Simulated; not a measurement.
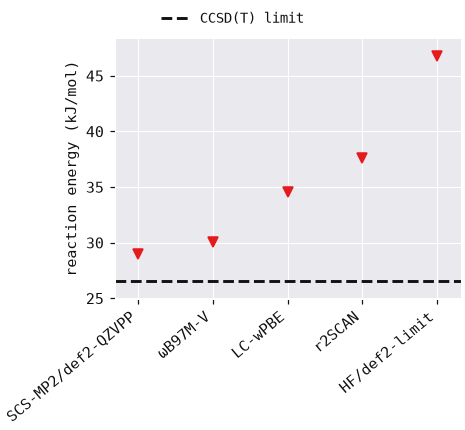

Electronic reaction energy of SiHOCl₃ (O[Si](Cl)(Cl)Cl) + C₃H₉N (CC(C)N) → C₃H₈Cl₃NSi (CC(C)N[Si](Cl)(Cl)Cl) + H₂O (O) (SMILES in brackets) at several levels (functionals in def2-TZVPP unless a basis is named), isolated molecules at PBE0-D4 triple-zeta geometries, minima by their frequencies, no zero-point or thermal terms. The line is frozen-core CCSD(T) at the basis limit (MP2 extrapolated from triple and quadruple zeta, plus CCSD(T) less MP2 in a smaller set). No dispersion term is added to LC-wPBE and r2SCAN. The distance of SCS-MP2/def2-QZVPP to the limit includes basis error.

**What do zero-point energy and temperature add?**

Zero-point change −6.7 kJ/mol; at 298.15 K and 1 bar the CCSD(T) limit plus thermal terms gives an enthalpy of reaction of 24.8 and a free energy of 25.5 kJ/mol (harmonic PBE0-D4 modes, ideal gas).

**Give the values.**

| level | kJ/mol | less CCSD(T) limit |
| --- | --- | --- |
| SCS-MP2/def2-QZVPP | 29.0 | 2.4 |
| ωB97M-V | 30.1 | 3.5 |
| LC-wPBE | 34.6 | 8.0 |
| r2SCAN | 37.6 | 11.0 |
| HF/def2-limit | 46.7 | 20.2 |
| CCSD(T) limit | 26.6 | 0.0 |

Note: one conformer of each flexible molecule.
